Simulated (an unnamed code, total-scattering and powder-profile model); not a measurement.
# Cell from a noisy scan: LiMnNi

Simulated profile: kinematic lines, pseudo-Voigt shape with a Gaussian part from the instrument and a Lorentzian part 0.9λ/(D cos θ) + 4ε tan θ from the sample; no absorption or asymmetry.

Set-up: Cu Kα1 X-rays, λ = 1.5406 Å; 5° to 90° in steps of 0.013°; instrument width H² = U tan²θ + V tan θ + W with U = 0.0228, V = -0.00408, W = 0.00387 deg²; strongest peak 100000 counts, Poisson noise, background 0.5 % of it at low angle. The phase is pure LiMnNi. A made-up structure: cell and coordinates come from a PBE relaxation of a made-up starting structure. Peaks picked from the smoothed scan:

```csv
2θ (°),height,FWHM (°)
25.099,86.6,0.071
34.700,0.6,0.088
43.306,100.0,0.088
44.214,66.8,0.089
51.515,7.1,0.098
57.398,0.7,0.113
63.613,20.0,0.117
70.178,3.7,0.129
73.233,2.6,0.136
78.812,2.1,0.147
80.725,13.9,0.151
81.362,4.9,0.150
89.703,6.5,0.171
```

Picked widths are read at half the prominence, so those of peaks with close neighbours or at the end of the range are artefacts.

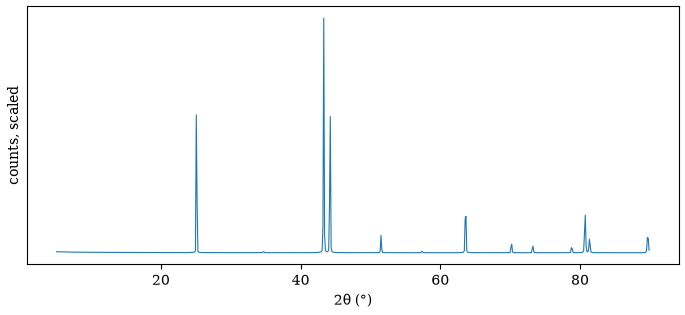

**Task.** Index the well-separated peaks and refine the cell.

On hexagonal axes (1/d² = 4(h² + hk + k²)/(3a²) + l²/c²) the peaks free of neighbours at other d are 25.099° = 100, 43.306° = 101, 44.214° = 110, 51.515° = 200, 63.613° = 201, 70.178° = 210, 73.233° = 002, 78.812° = 102, 80.725° = 211, 81.362° = 300, 89.703° = 112. Least squares on the picked positions gives a = 4.0937 Å, c = 2.5829 Å, r.m.s. 0.0010° in 2θ. The other picked peaks are weak, overlap or lie at the end of the range, and are left out of the fit.

The simulation used a = 4.0936 Å, c = 2.5829 Å in P-6m2, with microstrain 0.0002; 13 lines above 0.2 % of the strongest lie in the range and 13 maxima were picked. The fitted edges miss the true ones by up to 0.0001 Å.

In the true structure no condition holds for general hkl: the lattice is primitive. The space group sets no further condition on zones or rows. Absences alone leave P3, P-3, P312, P321, P3m1, P31m, P-31m, P-3m1, P6, P-6, P6/m, P622, P6mm, P-6m2, P-62m and P6/mmm; intensities must choose among them.

Cost of the run (unnamed code, cell relaxation, PBE, spin-polarised, LiMnNi, 3 atoms, k-mesh 8×8×10, cutoff 420 eV): 24 s of wall time on 4 threads of Arm Neoverse V2, shared host.

[Logs are printed without paths, hosts, clocks, repeated set-up lines and the standing remarks that a program may print on its own settings, such as how far it seeks lower states.]

[A formula made up here can match a known compound.]
